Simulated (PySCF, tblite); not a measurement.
# C₂H₁₀AlNS: geometry, infrared bands and NMR shifts

What infrared bands and NMR shifts should C₂H₁₀AlNS (`CS[CH2][AlH2-][NH3+]`) show?

The runs use tblite 0.8.0 and PySCF 2.14.0, with density-fitted response routines of our own; the level of theory stands in each step. All values are computed, except where a source is named. Atoms count from 0, in the outputs and in this text.

## 1. The molecule as given

15 atoms, charge 0, multiplicity 1; geometry from: force field or distance geometry start.

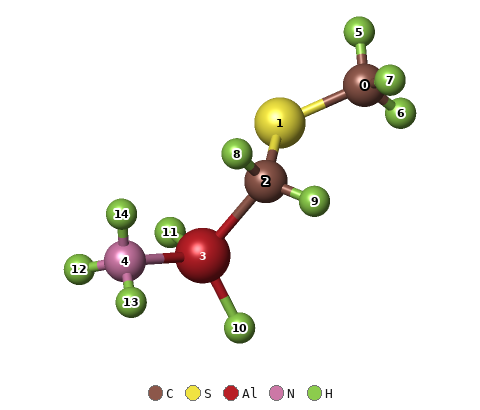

The starting geometry (carbon brown, sulfur yellow, aluminium red, nitrogen pink, hydrogen green), atoms numbered; sticks join atoms by distance.

## 2. Relaxing the molecule with GFN2-xTB

The job: settings as JSON, then the geometry in Å.

```
{"job": {"kind": "relax", "xc": "GFN2-xTB", "basis": "xTB"}, "charge": 0, "multiplicity": 1}
C     -3.179100    -0.069200     0.128600
S     -1.467700    -0.189200     0.615900
C     -0.284800     0.401300    -0.600100
Al     1.332400    -0.723500    -0.465000
N      2.858600     0.394400    -0.201200
H     -3.792200     0.099800     1.058100
H     -3.589000    -1.019300    -0.297000
H     -3.383100     0.745700    -0.583400
H      0.049600     1.428900    -0.317700
H     -0.693600     0.461100    -1.621800
H      1.502000    -1.751800    -1.655200
H      1.223900    -1.611900     0.887400
H      3.502900    -0.052400     0.498500
H      3.383800     0.548100    -1.114200
H      2.531900     1.346000     0.139700
```

Started as:

```bash
$ OMP_NUM_THREADS=1 python probes_run.py task.json out
```

This one command runs all jobs of the session in turn.

The program printed:

```text
step      E/eV     max force
  0    -450.84177    3.025
  1    -451.16336    2.144
  2    -451.33226    1.072
  3    -451.39820    0.745
  4    -451.47735    0.684
  5    -451.50886    0.519
  6    -451.53462    0.405
  7    -451.55145    0.350
  8    -451.56527    0.297
  9    -451.57892    0.304
 10    -451.59829    0.378
 11    -451.61836    0.388
 12    -451.63592    0.355
 13    -451.65058    0.371
 14    -451.66261    0.325
 15    -451.67271    0.210
 16    -451.67976    0.222
 17    -451.68485    0.224
 18    -451.69027    0.170
 19    -451.69572    0.167
 20    -451.70024    0.138
 21    -451.70397    0.173
 22    -451.70790    0.186
 23    -451.71194    0.147
 24    -451.71489    0.108
 25    -451.71647    0.096
 26    -451.71744    0.095
 27    -451.71864    0.098
 28    -451.72048    0.108
 29    -451.72275    0.121
 30    -451.72508    0.105
 31    -451.72752    0.148
 32    -451.73030    0.164
 33    -451.73325    0.149
 34    -451.73594    0.109
 35    -451.73811    0.106
 36    -451.74015    0.121
 37    -451.74270    0.147
 38    -451.74574    0.194
 39    -451.74856    0.172
 40    -451.75064    0.095
 41    -451.75206    0.088
 42    -451.75330    0.099
 43    -451.75495    0.154
 44    -451.75713    0.159
 45    -451.76002    0.153
 46    -451.76385    0.163
 47    -451.76861    0.146
 48    -451.77288    0.187
 49    -451.77805    0.199
 50    -451.78235    0.204
 51    -451.78664    0.192
 52    -451.79054    0.175
 53    -451.79736    0.166
 54    -451.80233    0.152
 55    -451.80739    0.120
 56    -451.81036    0.115
 57    -451.81200    0.142
 58    -451.81502    0.165
 59    -451.81776    0.134
 60    -451.82349    0.164
 61    -451.82507    0.175
 62    -451.83001    0.150
 63    -451.83271    0.136
 64    -451.83544    0.165
 65    -451.83856    0.212
 66    -451.84206    0.192
 67    -451.84541    0.109
 68    -451.84710    0.100
 69    -451.84899    0.114
 70    -451.85095    0.101
 71    -451.85274    0.086
 72    -451.85404    0.104
 73    -451.85562    0.133
 74    -451.85788    0.168
 75    -451.86126    0.146
 76    -451.86353    0.086
 77    -451.86448    0.100
 78    -451.86497    0.053
 79    -451.86534    0.059
 80    -451.86575    0.056
 81    -451.86623    0.052
 82    -451.86679    0.063
 83    -451.86760    0.075
 84    -451.86873    0.087
 85    -451.86992    0.089
 86    -451.87110    0.071
 87    -451.87212    0.057
 88    -451.87275    0.048
 89    -451.87307    0.045
 90    -451.87329    0.049
 91    -451.87355    0.047
 92    -451.87389    0.045
 93    -451.87458    0.067
 94    -451.87510    0.077
 95    -451.87621    0.083
 96    -451.87744    0.076
 97    -451.87888    0.082
 98    -451.88001    0.075
 99    -451.88087    0.064
100    -451.88182    0.068
101    -451.88312    0.105
102    -451.88474    0.156
103    -451.88582    0.099
104    -451.88729    0.067
105    -451.88800    0.071
106    -451.88880    0.096
107    -451.88987    0.106
108    -451.89115    0.123
109    -451.89281    0.135
110    -451.89512    0.182
111    -451.89890    0.249
112    -451.90472    0.331
113    -451.91256    0.327
114    -451.90571    0.603
115    -451.92493    0.227
116    -451.93081    0.368
117    -451.94411    0.350
118    -451.92503    0.774
119    -451.95538    0.449
120    -451.95768    0.229
121    -451.96526    0.304
122    -451.97035    0.335
123    -451.97590    0.251
124    -451.98508    0.157
125    -451.98835    0.232
126    -451.99130    0.263
127    -451.99402    0.132
128    -451.99719    0.094
129    -451.99839    0.091
130    -451.99965    0.089
131    -452.00191    0.103
132    -452.00439    0.112
133    -452.00725    0.128
134    -452.00993    0.116
135    -452.01238    0.116
136    -452.01470    0.098
137    -452.01746    0.126
138    -452.02029    0.201
139    -452.02243    0.115
140    -452.02357    0.086
141    -452.02418    0.049
142    -452.02462    0.048
143    -452.02510    0.045
144    -452.02532    0.040
145    -452.02549    0.027
146    -452.02565    0.032
147    -452.02585    0.036
148    -452.02620    0.053
149    -452.02655    0.053
150    -452.02683    0.044
151    -452.02700    0.034
152    -452.02714    0.031
153    -452.02730    0.029
154    -452.02742    0.024
155    -452.02748    0.020
156    -452.02753    0.016
157    -452.02760    0.020
158    -452.02773    0.027
159    -452.02794    0.035
160    -452.02819    0.043
161    -452.02843    0.037
162    -452.02864    0.033
163    -452.02884    0.029
164    -452.02902    0.025
165    -452.02913    0.022
166    -452.02917    0.009
```

Hardware: 1 thread of Arm Neoverse V2, shared host.

The steps of the relaxation: (not every step is listed)

```csv
step,energy from step 0 (eV),largest force (eV/Å)
0,0.0000,3.0252
1,-0.3216,2.1441
2,-0.4905,1.0719
3,-0.5564,0.7447
4,-0.6356,0.6843
5,-0.6671,0.5194
6,-0.6929,0.4051
7,-0.7097,0.3504
8,-0.7235,0.2966
23,-0.8702,0.1470
38,-0.9040,0.1939
53,-0.9556,0.1661
68,-1.0053,0.0995
83,-1.0258,0.0750
98,-1.0382,0.0752
113,-1.0708,0.3274
128,-1.1554,0.0943
143,-1.1833,0.0446
158,-1.1860,0.0268
161,-1.1867,0.0372
162,-1.1869,0.0326
163,-1.1871,0.0292
164,-1.1873,0.0255
165,-1.1874,0.0217
166,-1.1874,0.0090
```

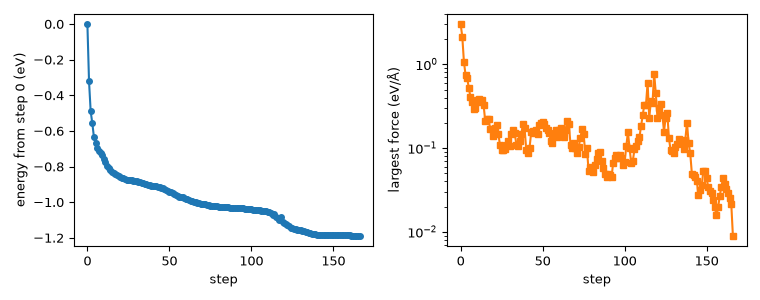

Energy and force, step by step.

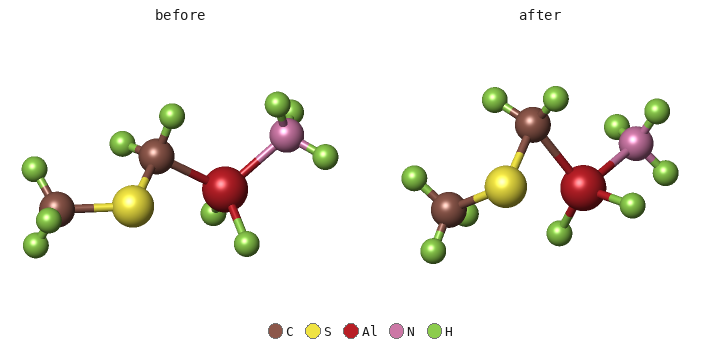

Before and after, at one scale.

Close pairs (by a distance rule), those that changed most:

| bond | before (Å) | after (Å) | change (Å) |
| --- | --- | --- | --- |
| S1–Al3 | 3.049 | 2.492 | -0.557 |
| Al3–N4 | 1.910 | 2.057 | +0.146 |
| S1–C2 | 1.796 | 1.864 | +0.067 |
| Al3–H11 | 1.622 | 1.564 | -0.058 |
| N4–H13 | 1.064 | 1.017 | -0.048 |
| N4–H14 | 1.062 | 1.017 | -0.045 |
| C0–H5 | 1.126 | 1.085 | -0.041 |
| C2–Al3 | 1.975 | 2.014 | +0.039 |

The final coordinates are the input of the step that follows.

## 3. Vibrational analysis with GFN2-xTB

The job: settings as JSON, then the geometry in Å.

```
{"job": {"kind": "ir", "xc": "GFN2-xTB", "basis": "xTB"}, "charge": 0, "multiplicity": 1}
C     -2.471951    -0.522321    -0.371683
S     -1.560543     0.305772     0.959529
C     -0.341995     1.243666    -0.093460
Al     0.695945    -0.452471     0.223632
N      2.482877    -0.032244    -0.703682
H     -3.120544    -1.262411     0.086183
H     -1.765900    -1.000675    -1.048749
H     -3.069300     0.216180    -0.899869
H     -0.005811     2.045632     0.579559
H     -0.932728     1.728075    -0.875070
H      0.346597    -1.767732    -0.544697
H      1.303528    -0.539331     1.662358
H      3.079645    -0.816786    -0.463408
H      2.452522     0.051126    -1.716389
H      2.903244     0.811510    -0.321823
```

The program printed:

```text
mode    cm-1     km/mol
  1      66.1     16.13
  2     109.0     10.98
  3     118.3      0.64
  4     141.8      1.69
  5     172.8      2.87
  6     203.2      8.50
  7     230.7      7.24
  8     257.6      2.41
  9     334.7     10.74
 10     348.6     33.76
 11     382.1     31.85
 12     527.4    191.92
 13     558.2      4.28
 14     572.2      5.35
 15     650.0    310.70
 16     687.6    234.87
 17     730.0     44.33
 18     792.6    479.73
 19     919.9      5.75
 20     944.5      2.53
 21    1027.4      9.71
 22    1076.1      4.08
 23    1208.4    291.24
 24    1310.3      0.25
 25    1422.1      6.38
 26    1436.3      4.58
 27    1453.8      2.81
 28    1485.8     40.19
 29    1492.7     34.22
 30    1688.7    435.48
 31    1695.5    114.18
 32    2873.1     32.02
 33    2927.4     33.78
 34    2982.3      2.79
 35    3018.0     12.15
 36    3051.2      7.06
 37    3377.7     30.97
 38    3387.4     10.48
 39    3413.7     11.32
```

Which atoms move in the most intense modes:

```
cm⁻¹  km/mol                                  atoms
 527   191.9  H10 25 %, C2 13 %, H11 12 %, Al3 12 %
 650   310.7   C2 34 %, H10 23 %, H11 20 %, S1 11 %
 688   234.9            H11 34 %, C2 26 %, H10 20 %
 730    44.3                       C0 55 %, S1 31 %
 793   479.7           H10 45 %, H11 34 %, Al3 12 %
1208   291.2  H14 28 %, H12 28 %, H13 28 %, N4 16 %
1689   435.5                     H10 59 %, H11 36 %
1696   114.2                     H11 61 %, H10 38 %
```

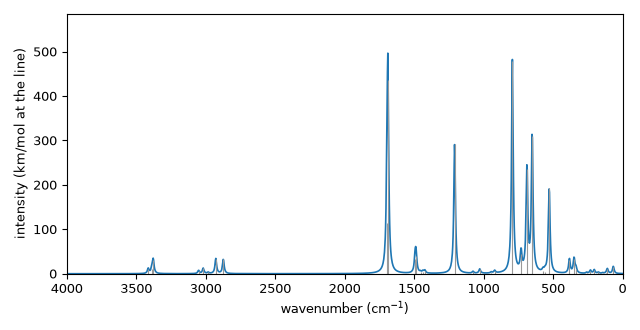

The infrared spectrum from these modes, unscaled. Lines are broadened to a width of 14 cm⁻¹ (Lorentzian).

## 4. Shielding tensors: PBE0/pcSseg-1

Same as in step 3 but for these lines:

```diff
@@ -1,2 +1,2 @@
-{"job": {"kind": "ir", "xc": "GFN2-xTB", "basis": "xTB"}, "charge": 0, "multiplicity": 1}
+{"job": {"kind": "nmr", "xc": "PBE0", "basis": "pcSseg-1"}, "charge": 0, "multiplicity": 1}
 C     -2.471951    -0.522321    -0.371683
```

Method: GIAO PBE0/pcSseg-1 NMR shielding, non-relativistic, gas phase.

The program printed:

```text
coarse grid: 12688 points
cycle   1  E = -777.0731809301  dE =  1.731e-01  |g| = 3.907e-01  |ddm| = 3.307e+00
cycle   2  E = -777.0754843297  dE = -2.303e-03  |g| = 4.078e-01  |ddm| = 8.109e-01
cycle   3  E = -777.1160104239  dE = -4.053e-02  |g| = 7.103e-02  |ddm| = 4.055e-01
cycle   4  E = -777.1173210008  dE = -1.311e-03  |g| = 2.140e-02  |ddm| = 9.718e-02
cycle   5  E = -777.1174375559  dE = -1.166e-04  |g| = 5.905e-03  |ddm| = 2.897e-02
cycle   6  E = -777.1174452952  dE = -7.739e-06  |g| = 1.677e-03  |ddm| = 5.746e-03
final grid: 110768 points
cycle   7  E = -777.1448902327  dE = -2.020e-05  |g| = 9.998e-03  |ddm| = 2.170e-02
cycle   8  E = -777.1448729331  dE =  1.730e-05  |g| = 1.322e-02  |ddm| = 1.755e-02
cycle   9  E = -777.1449127233  dE = -3.979e-05  |g| = 5.049e-04  |ddm| = 1.047e-02
cycle  10  E = -777.1449127830  dE = -5.964e-08  |g| = 2.314e-04  |ddm| = 7.795e-04
cycle  11  E = -777.1449127964  dE = -1.340e-08  |g| = 5.621e-05  |ddm| = 2.353e-04
cycle  12  E = -777.1449127972  dE = -7.958e-10  |g| = 1.087e-05  |ddm| = 7.254e-05
converged SCF energy = -777.1449127972

GIAO shielding tensors (ppm)
atom      isotropic    diamagn.    paramagn.     s11        s22        s33       span
  0 C      159.479     251.565     -92.086    140.599    151.564    186.274     45.675
  1 S      656.315    1057.800    -401.485    459.658    642.126    867.161    407.503
  2 C      178.314     255.491     -77.178    137.647    193.977    203.317     65.671
  3 Al     493.226     794.366    -301.140    399.026    472.313    608.340    209.314
  4 N      222.009     317.078     -95.070    214.789    223.227    228.010     13.221
  5 H       29.753      29.566       0.187     24.653     26.312     38.295     13.642
  6 H       29.652      31.271      -1.619     24.234     29.897     34.826     10.592
  7 H       29.768      29.927      -0.159     24.323     27.185     37.794     13.471
  8 H       30.815      32.351      -1.536     25.608     27.496     39.341     13.733
  9 H       30.841      32.658      -1.817     25.153     29.412     37.958     12.804
 10 H       28.374      30.519      -2.145     24.085     28.449     32.587      8.502
 11 H       28.005      30.380      -2.375     23.598     27.205     33.212      9.614
 12 H       30.157      28.351       1.806     24.943     25.738     39.791     14.847
 13 H       29.831      29.299       0.532     24.477     26.059     38.958     14.481
 14 H       29.750      29.321       0.430     24.265     26.547     38.439     14.174
```

Run time: 29 s. Hardware: 1 thread of Arm Neoverse V2, shared host; peak memory 0.7 GiB.

The references, computed at this level on geometries of the same kind, shield at (ppm): ¹H TMS 31.72, ¹³C TMS 186.9, ¹⁵N NH3 267.7, ³³S CS2 504, ²⁷Al AlH4- 490.0. Their shielding less the atom's gives the shift. The references are single molecules in the gas phase, so shifts against H2O, NH3, PH3, H3PO4 or CFCl3 are not on the usual liquid scales and can be off by tens of ppm. Shifts against hydride references such as AlH4− lie on their own scale. Atoms listed in one row are averaged.

```
        atoms                                     environment  σ (ppm)  δ (ppm)
           C0                       methyl carbon bonded to S    159.5     27.4
           C2                      sp3 CH2 bonded to Al and S    178.3      8.6
     H10, H11                                                    28.19     3.53
   H5, H6, H7         hydrogen on a methyl carbon bonded to S    29.72     1.99
H12, H13, H14  hydrogen on a donor nitrogen of a Lewis adduct    29.91     1.80
       H8, H9       hydrogen on an sp3 CH2 bonded to Al and S    30.83     0.89
           S1                                                      656     -153
          Al3                                                    493.2     -3.3
           N4                donor nitrogen of a Lewis adduct    222.0     45.7
```

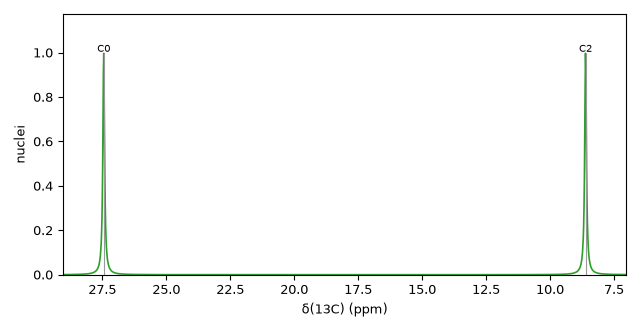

¹³C lines at the computed shifts, without couplings. Lines are broadened to a width of 0.08 ppm (Lorentzian).

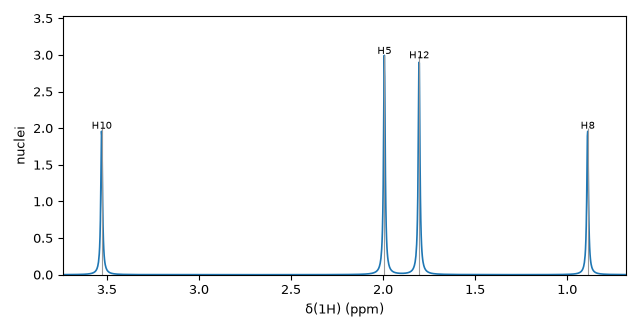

¹H lines at the computed shifts, without couplings. Lines are broadened to a width of 0.01 ppm (Lorentzian).

Charges from the same density, by scheme (e):

| atoms | Mulliken | IAO | Hirshfeld | ESP fit |
| --- | --- | --- | --- | --- |
| C0 | -0.37 | -0.50 | -0.12 | -0.48 |
| S1 | -0.11 | 0.16 | 0.04 | -0.11 |
| C2 | -0.66 | -0.71 | -0.24 | -0.62 |
| Al3 | 0.73 | 0.53 | 0.26 | 0.69 |
| N4 | -0.47 | -0.62 | -0.17 | -0.70 |

IAO charges:

C0 -0.50; S1 0.16; C2 -0.71; Al3 0.53; N4 -0.62; H5 0.17; H6 0.16; H7 0.15; H8 0.15; H9 0.14; H10 -0.24; H11 -0.25; H12 0.29; H13 0.28; H14 0.29

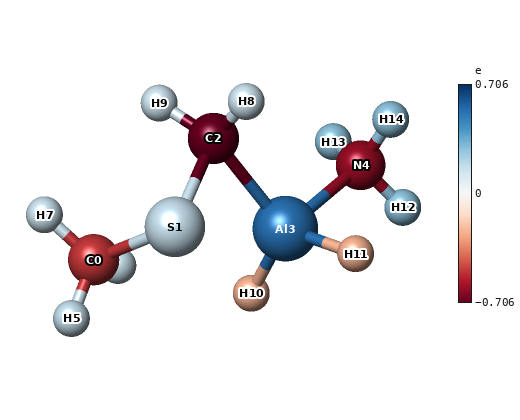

IAO charges, as colours on the atoms.

Mayer bond orders: C0–S1 0.99, S1–C2 0.90, C2–Al3 0.68, Al3–N4 0.34.

The fields below are evaluated on a grid from the run's orbitals.

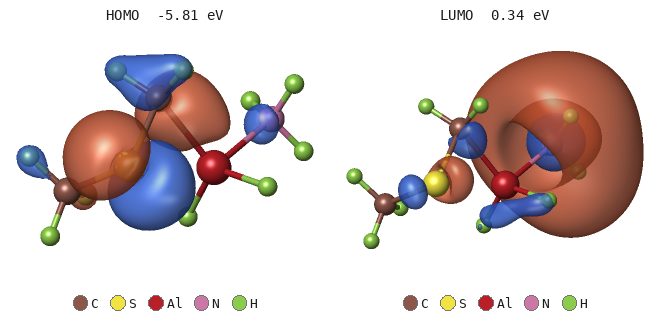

Frontier orbitals at PBE0/pcSseg-1; each surface holds 70 % of the orbital's density, blue and red mark the sign.

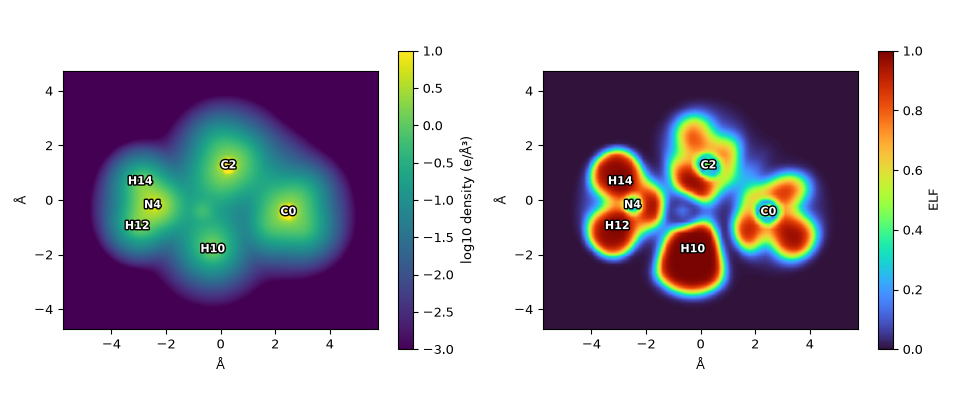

Density (left) and ELF (right) in a plane through or near 6 of the atoms.

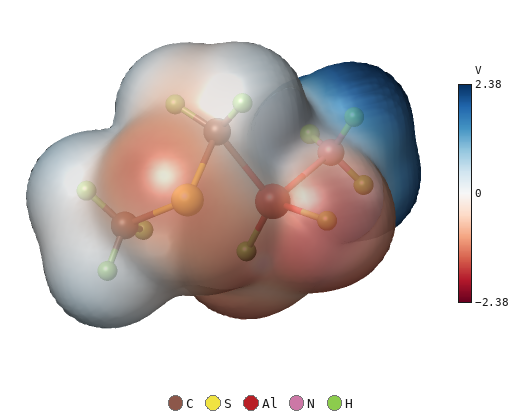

The potential that a unit positive charge feels on the 0.002 e/bohr³ surface, from -1.51 to 2.38 V.

## 5. What came out

| quantity | value |
| --- | --- |
| strongest single infrared mode (GFN2-xTB) | 793 cm⁻¹, 480 km/mol |
| zero-point energy (GFN2-xTB) | 70.2 kcal/mol |
| ¹³C shifts against TMS (PBE0/pcSseg-1) | 27.4, 8.6 ppm |
| ¹H shifts against TMS (PBE0/pcSseg-1, means over atoms taken as alike) | 3.53, 1.99, 1.80, 0.89 ppm |
| ³³S shifts against CS2 (PBE0/pcSseg-1) | -153 ppm |
| ²⁷Al shifts against AlH4- (PBE0/pcSseg-1) | -3.3 ppm |
| ¹⁵N shifts against NH3 (PBE0/pcSseg-1) | 45.7 ppm |
| surface potential, least and greatest | -1.51 V and 2.38 V |

What this shows: Relaxing lowered the energy by 1.187 eV in 166 steps; the close pair that moved most is S1–Al3, from 3.049 to 2.492 Å. All 39 modes are real, so the xTB geometry is a minimum. The strongest single mode, at 793 cm⁻¹, moves mainly H10 and H11. GFN2-xTB is a fitted tight-binding method: band positions and strengths are rough. Its intensities can rank the bands wrongly. At PBE0/pcSseg-1: Shielding is most anisotropic at S1 (span 408 ppm, paramagnetic term -401 ppm).
